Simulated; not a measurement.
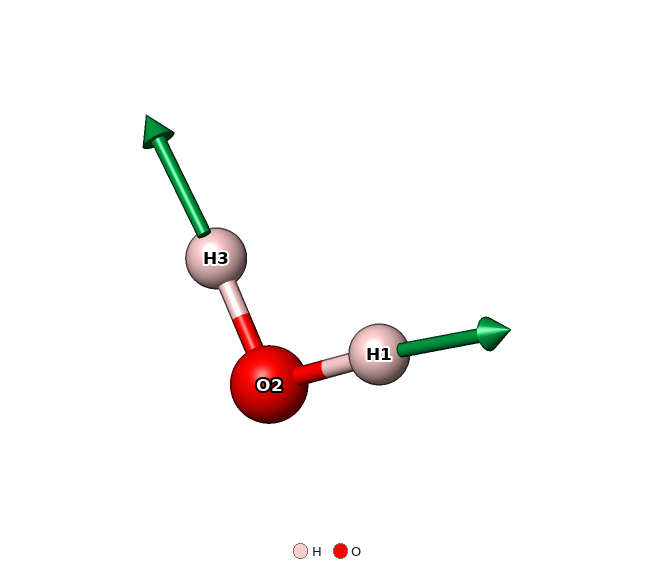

The arrows show one normal mode. Harmonic vibrations computed with RKS PBE0-D4/def2-TZVP at a stationary point of the same level.

Q: Describe the motion.

A: Mostly in-phase stretching of 2 O–H bonds.

Q: At what wavenumber does it lie?

A: 3852 cm⁻¹; it is mode 2 of 3 counted from the lowest.

Timing: the PBE0-D4/def2-TZVP vibrational analysis behind this (3 atoms in its input) needed 0.85 s on 8 threads of Arm Neoverse V1. The host was shared, so the time is rough. The program was a development build.
